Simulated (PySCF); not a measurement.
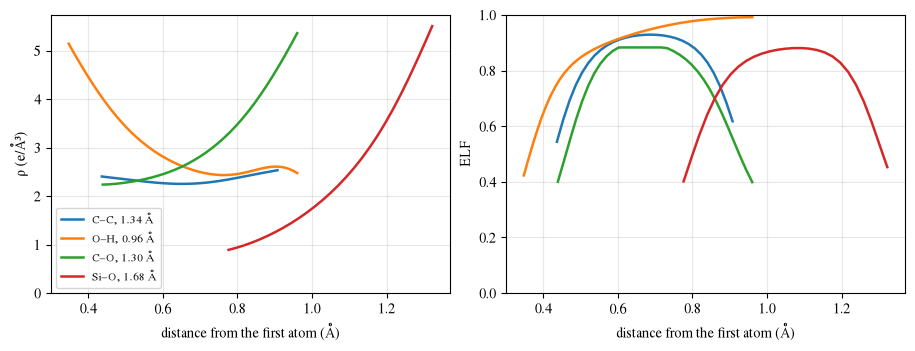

Figure. C3H7O2Si (SMILES C=C(C)O[SiH-]O) (charge −1). Electron density and electron localisation function along straight lines between neighbouring atoms. The curves leave out the atomic cores.

Geometry: GFN2-xTB.

Method: PBE0/pcSseg-1, SCF density, gas phase, non-relativistic in PySCF.

```xyz
13

C    -1.1647    1.6242   -0.5477
C    -0.5525    0.5009   -0.1333
C    -1.3133   -0.7898    0.0078
O     0.7165    0.4672    0.1570
Si    1.5293   -0.8950    0.9217
O     3.0769   -0.2475    0.9923
H    -2.2156    1.6344   -0.7847
H    -0.6285    2.5530   -0.6505
H    -1.0782   -1.2031    0.9917
H    -2.3847   -0.6441   -0.1186
H    -0.9523   -1.5101   -0.7263
H     1.6253   -1.7544   -0.3497
H     3.3374    0.2649    0.2225
```

What can be read from the curves?

C–C (1.34 Å): ρ is about 2.3 e/Å³ halfway; the ELF peaks at about 0.95 between the atoms (a multiple bond).
O–H (0.96 Å): the density is about 3.6 e/Å³ at the midpoint; the ELF climbs to about 1 towards the hydrogen, as it does in any bond to H; an ordinary covalent bond to hydrogen.
C–O (1.30 Å): the density is about 2.6 e/Å³ at the midpoint; the ELF peaks at about 0.90 between the atoms (a polar covalent bond).
Si–O (1.68 Å): ρ is about 1 e/Å³ halfway; the ELF peaks at about 0.90 between the atoms: a polar covalent bond.

Timing: the PBE0/pcSseg-1 NMR shielding run behind this (13 atoms in its input) took 35 s (wall time) on one thread of Arm Neoverse N1, with a peak memory of 0.71 GiB. The host was shared, so the time is rough.
